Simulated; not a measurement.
```xyz
7

Si    0.2505    0.0000   -0.0824
Cl    0.2619    0.0001    1.9884
F     1.8086    0.0000   -0.5225
Cl   -0.6112    1.6956   -0.8039
Cl   -0.6113   -1.6956   -0.8040
F    -2.7013    0.0000    1.1906
H    -2.0504   -0.0001    1.8671
```

These are results of an electronic-structure code, RKS PBE-D4/def2-SVP, not measurements.

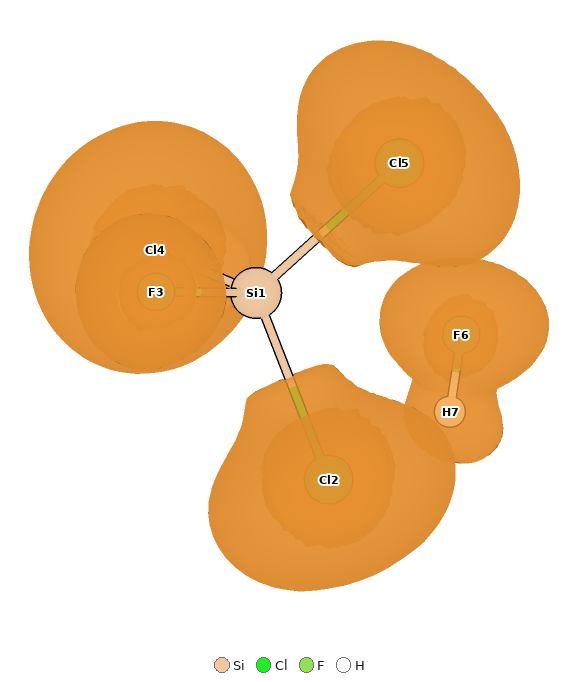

Cl₃FSi···HF. Isosurface of the electron localisation function at 0.75 (orange), seen at an oblique angle. Core shells and regions of very low density are left out.

Where are the electrons localised?

The surface consists of three regions on Cl in which the atom's valence shell and bonds are merged, one region wrapped around F (its lone pairs, merged into a ring or cap) and one joined region spread over several atoms (F, H), in which their bonds and any lone pairs are merged.

Values along some short contacts:
Cl2···H7 (2.32 Å): the ELF dips to about 0.10 between them: by its geometry a hydrogen bond between the two molecules, with no shared pair. Si–F (1.62 Å): the ELF peaks at about 0.85 in the valence shell of F, 0.6 Å from its nucleus, and is about 0.40 at the midpoint.

Time and hardware: a run of the PBE-D4/def2-SVP relaxation behind this (7 atoms in its input) took 20 s on 2 threads of Arm Neoverse V1, with a peak memory of 0.15 GiB. The command was `dft run input.yaml --threads 2 --pin off --max-ram 3072MiB --backend cpu --events-out ev --progress --plain --runs-dir out`. The host was shared, and the program was a development build.
